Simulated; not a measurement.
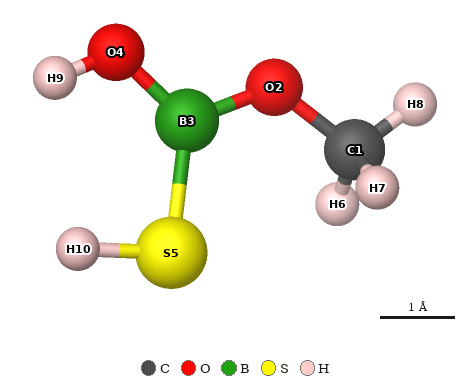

The input geometry of run A (ball-and-stick view, seen at a tilt; atoms are numbered from 1 in the order of the input). Bond lengths as drawn: B–O 1.35 to 1.36 Å, B–S 1.84 Å, C–H 1.09 Å, C–O 1.41 Å, H–O 0.96 Å and H–S 1.34 Å.

# What a change does: single-point calculation on CH5BO2S

System: CH5BO2S, SMILES COB(O)S.
Method of run A: RKS PBE-D4/def2-TZVPP.

The geometry comes from this level: PBE0-D4/def2-TZVP. Text and figures count atoms from 1; the logs count them from 0 in places.

## The input, run A
```yaml
crystal:
  periodic: [false, false, false]
  atoms:
    - {symbol: C, position_ang: [-1.062196, -1.100277, -0.722861]}
    - {symbol: O, position_ang: [-0.448068, -0.767849, 0.501498]}
    - {symbol: B, position_ang: [0.406519, 0.270617, 0.629747]}
    - {symbol: O, position_ang: [0.925157, 0.476951, 1.869787]}
    - {symbol: S, position_ang: [0.794616, 1.301624, -0.846538]}
    - {symbol: H, position_ang: [-0.317905, -1.350058, -1.485392]}
    - {symbol: H, position_ang: [-1.684870, -0.278633, -1.090204]}
    - {symbol: H, position_ang: [-1.694276, -1.970762, -0.549303]}
    - {symbol: H, position_ang: [1.527516, 1.217544, 1.934058]}
    - {symbol: H, position_ang: [1.636707, 2.149741, -0.237890]}
basis:
  gaussian: {orbitals: def2-TZVPP}
hamiltonian: {xc: pbe, dispersion: d4}
output: {forces: true, orbitals: {seedname: orbitals}}
```

Hardware: 4 CPU threads, shared host.

## Output (run A)
```
Functional definition: PBE
  parameter kappa = 0.804
  parameter beta = 0.06672455060314922
  exchange = pbe_x(kappa = kappa, mu = beta*pi^2/3)
  correlation = pbe_c(beta = beta)
1230 factors; their error is unknown
mean field evaluation 1: about -16706.8201 eV, gradient 8.0e1 eV
mean field evaluation 2: about -16605.3456 eV, gradient 2.0e2 eV
mean field evaluation 4: about -16718.3387 eV, gradient 1.5e1 eV
mean field evaluation 8: about -16718.7742 eV, gradient 2.1e-1 eV
mean field evaluation 16: about -16718.7574 eV, gradient 8.0e-4 eV
mean field -16718.75735355 eV, -614.4030003623 hartree, gradient 2.2e-5 eV, S^2 0.000000; 0 other end points of the search recorded, 0 dependent functions left out
the calculation of the forces begins
reference -16718.75739454 eV, -614.4030018684 hartree; 24, 24 occupied and 212, 212 virtual orbitals, 1230 factors
Total energy: -16718.95514049 eV, -614.4102688982 hartree
Atom 0 at    -1.062196    -1.100277    -0.722861 Å, force    -0.104747    -0.061827    -0.191469 eV/Å
Atom 1 at    -0.448068    -0.767849     0.501498 Å, force    -0.127178    -0.303629     0.386566 eV/Å
Atom 2 at     0.406519     0.270617     0.629747 Å, force     0.127807     0.262382    -0.276435 eV/Å
Atom 3 at     0.925157     0.476951     1.869787 Å, force    -0.081923    -0.292443     0.517553 eV/Å
Atom 4 at     0.794616     1.301624    -0.846538 Å, force    -0.121440    -0.036981    -0.320618 eV/Å
Atom 5 at    -0.317905    -1.350058    -1.485392 Å, force     0.145227    -0.055709    -0.178142 eV/Å
Atom 6 at    -1.684870    -0.278633    -1.090204 Å, force    -0.138294     0.165974    -0.097308 eV/Å
Atom 7 at    -1.694276    -1.970762    -0.549303 Å, force    -0.142749    -0.189062     0.018750 eV/Å
Atom 8 at     1.527516     1.217544     1.934058 Å, force     0.280754     0.350513     0.016180 eV/Å
Atom 9 at     1.636707     2.149741    -0.237890 Å, force     0.162543     0.160782     0.124923 eV/Å
Dipole moment:     0.117978     0.197993    -0.131949 e Å
```

The input of run B differs as follows (lines with − go, lines with + come):
```diff
-hamiltonian: {xc: pbe, dispersion: d4}
+hamiltonian: {xc: r2scan, dispersion: d4}
```

How does run B compare with run A?

The total energies belong to different models, so their difference says nothing on which is more stable or more accurate. The largest force goes from 0.600 to 0.342 eV/Å. The HOMO goes from −6.43 to −6.75 eV. The LUMO goes from −0.78 to −0.31 eV. The dipole moment goes from 1.28 to 1.31 D.

## Output (run B)
```
Functional definition: r2SCAN
  parameter k0 = 0.174
  parameter k1 = 0.065
  parameter a1 = 4.9479
  exchange = r2scan_x(k0 = k0, k1 = k1, a1 = a1)
  correlation = r2scan_c
1230 factors; their error is unknown
mean field evaluation 1: about -16716.7342 eV, gradient 7.4e1 eV
mean field evaluation 2: about -16695.8328 eV, gradient 1.3e2 eV
mean field evaluation 4: about -16726.5299 eV, gradient 6.4e0 eV
mean field evaluation 8: about -16726.6096 eV, gradient 3.5e-1 eV
mean field evaluation 16: about -16726.5917 eV, gradient 7.2e-4 eV
mean field -16726.59172067 eV, -614.6909080436 hartree, gradient 5.3e-5 eV, S^2 0.000000; 0 other end points of the search recorded, 0 dependent functions left out
the calculation of the forces begins
reference -16726.59173247 eV, -614.6909084774 hartree; 24, 24 occupied and 212, 212 virtual orbitals, 1230 factors
Total energy: -16726.64014282 eV, -614.6926875247 hartree
Atom 0 at    -1.062196    -1.100277    -0.722861 Å, force    -0.160799    -0.098996    -0.284609 eV/Å
Atom 1 at    -0.448068    -0.767849     0.501498 Å, force     0.020425    -0.070264     0.260753 eV/Å
Atom 2 at     0.406519     0.270617     0.629747 Å, force     0.045766     0.090678    -0.091455 eV/Å
Atom 3 at     0.925157     0.476951     1.869787 Å, force     0.049937    -0.003538     0.183401 eV/Å
Atom 4 at     0.794616     1.301624    -0.846538 Å, force     0.009381     0.042255    -0.081895 eV/Å
Atom 5 at    -0.317905    -1.350058    -1.485392 Å, force    -0.006308     0.007934     0.010171 eV/Å
Atom 6 at    -1.684870    -0.278633    -1.090204 Å, force     0.011568    -0.006525     0.003792 eV/Å
Atom 7 at    -1.694276    -1.970762    -0.549303 Å, force     0.012989     0.017589    -0.002700 eV/Å
Atom 8 at     1.527516     1.217544     1.934058 Å, force     0.012222     0.018628    -0.007673 eV/Å
Atom 9 at     1.636707     2.149741    -0.237890 Å, force     0.004820     0.002238     0.010214 eV/Å
Dipole moment:     0.123278     0.205038    -0.132815 e Å
```

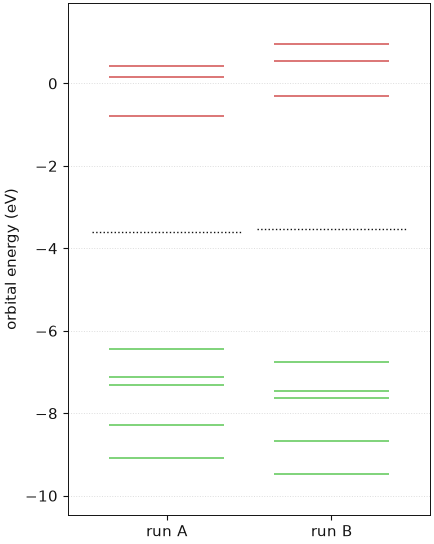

The five highest filled and three lowest empty orbital energies of the two runs; the dotted lines part filled from empty levels. The HOMO–LUMO gap is 5.65 eV in run A and 6.44 eV in run B.

## The two runs side by side

```tsv
quantity	run A	run B
outcome	converged	converged
total energy (hartree)	−614.410269	−614.692688
HOMO (eV)	−6.43	−6.75
LUMO (eV)	−0.78	−0.31
dipole moment (D)	1.28	1.31
largest force (eV/Å)	0.600	0.342
basis functions	236	236
wall time (shared host)	1.7 s	2.6 s
```
